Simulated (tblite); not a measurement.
```xyz
20
charge 0, multiplicity 1
Ge    2.2470    1.5805    0.5341
Ge    1.9820   -0.6267    1.3697
C     0.5483   -1.4922    0.4382
C    -0.3470   -2.4198    0.2200
C    -0.4592   -1.2324   -0.6704
C    -1.5326   -0.2120   -0.4531
C    -1.3388    1.1769   -0.9939
C    -2.3614    0.2681   -1.6054
H     3.5021    2.2522    1.0074
H     1.1319    2.5095    0.9015
H     2.3269    1.6168   -0.9619
H     3.2189   -1.4733    1.1954
H     1.6737   -0.6953    2.8451
H    -0.7686   -3.3654    0.4640
H    -0.1321   -1.3117   -1.7057
H    -2.0193   -0.2982    0.5125
H    -0.4372    1.3772   -1.5565
H    -1.6805    2.0163   -0.4072
H    -2.1534   -0.1432   -2.5820
H    -3.4059    0.4833   -1.4385
```

Work out the structure from the coordinates.

It has 20 atoms: 6 carbon, 12 hydrogen and 2 germanium (C₆H₁₂Ge₂). As SMILES it reads `[GeH3][GeH2][C]1=C[C@H]1C1CC1`. Among its groups: alkene. The point group is C1. Coordination, clear cases only: 2 Ge tetrahedral.

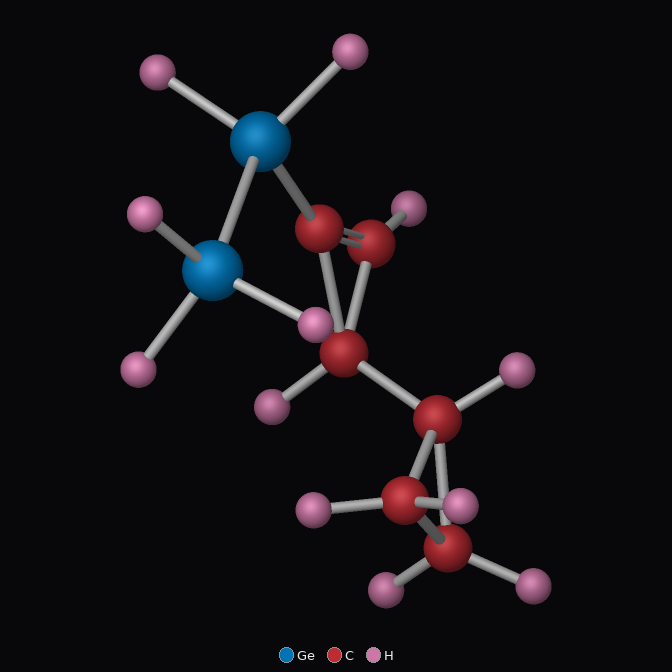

Source: calculation with tblite.

Run time: the GFN2-xTB harmonic vibrations run behind this (20 atoms in its input) took 1.2 s of wall time on one thread of Intel Xeon Platinum 8488C, with a peak memory of 0.18 GiB. The host was shared with other jobs, which can slow a run.
